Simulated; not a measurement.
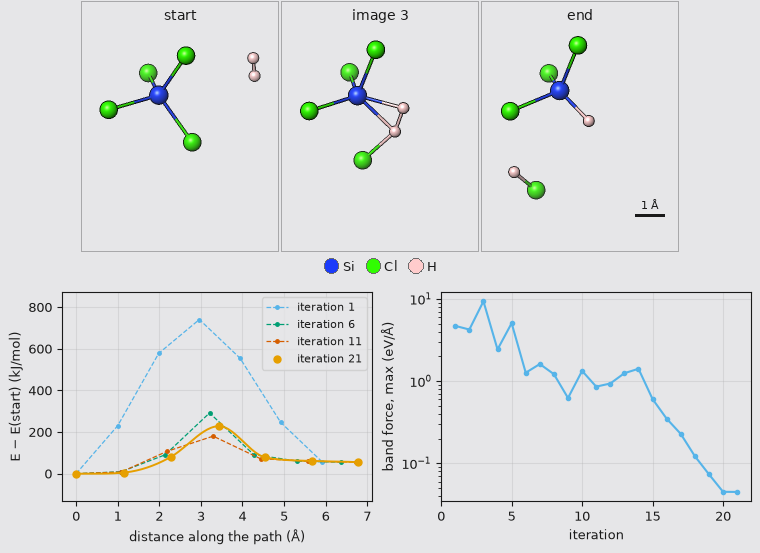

A search for the minimum-energy path of SiH2Cl4, made up of SiCl$_{4}$ and H2 by the nudged elastic band. Images are numbered from 0 (start) to 6 (end). The plot follows the band through its iterations. The picture is a ball-and-stick view, seen at a tilt.

Level of theory: RKS PBE0-D4/def2-SVP. Settings: 5 movable images; climbing image.

> Judge this run.

The run is converged, with reservations. The band converged in 21 iterations. The largest component of the band force went from 4.7 to 0.045 eV/Å. The climbing image converged on the top of the path. The largest force component is 0.43 eV/Å at the start and 0.31 eV/Å at the end; unless such forces sit on atoms held in place, that end is no minimum, and the barrier measured from it can be far off. The first iteration put the highest image at 740.8 kJ/mol. The highest point, image 3, lies 228.4 kJ/mol above the start and 173.1 kJ/mol above the end; the end is at +55.3 kJ/mol relative to the start.

Limits of the set-up: the start holds two separate molecules, 3.5 Å apart at their closest, whose relative position is a soft coordinate.

The run took 2.6 min on 4 threads of Arm Neoverse V2 (shared host).
